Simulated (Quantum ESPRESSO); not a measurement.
# Band gap under strain: honeycomb SbBi monolayer

Runs of a honeycomb SbBi monolayer, by vdW-DF-cx in Quantum ESPRESSO; each point is a run of its own. Spin–orbit coupling is left out, which changes the bands of Bi strongly.

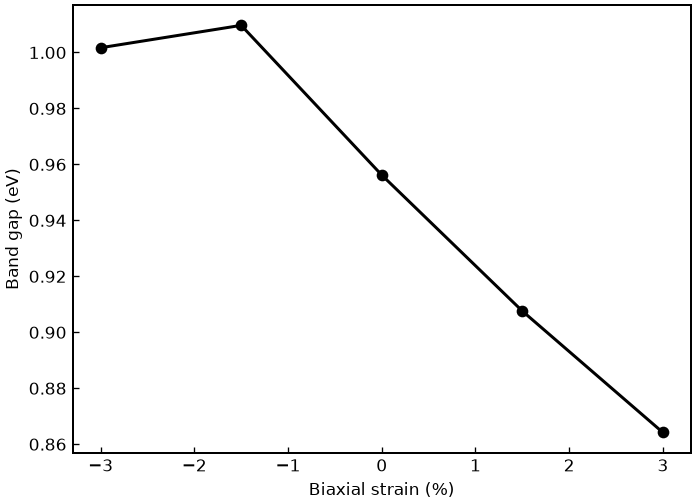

The gap is 0.96 eV in the starting cell, from which the strain counts, 1.00 eV at −3 % and 0.86 eV at +3 %. Among these cells the one at −1.5 % has the lowest energy, so the starting cell isn't quite the equilibrium of this functional. It is widest at -1.5 %. The gaps are taken between the mesh's k-points, so a finer mesh can make them a little smaller.

| Biaxial strain (%) | Band gap (eV) |
| --- | --- |
| −3 | 1.00 |
| −1.5 | 1.01 |
| 0 | 0.956 |
| 1.5 | 0.908 |
| 3 | 0.864 |

Unless a measurement is named, the values are calculated.

Run time: 7.5 min on 2 MPI ranks of Intel Xeon Platinum 8488C (Sapphire Rapids), shared host (Quantum ESPRESSO, whole script of 5 runs, vdW-DF-cx, BiSb, k-mesh 12×12×1, cutoff 40 Ry).

[This study's Quantum ESPRESSO runs used version 7.5.]
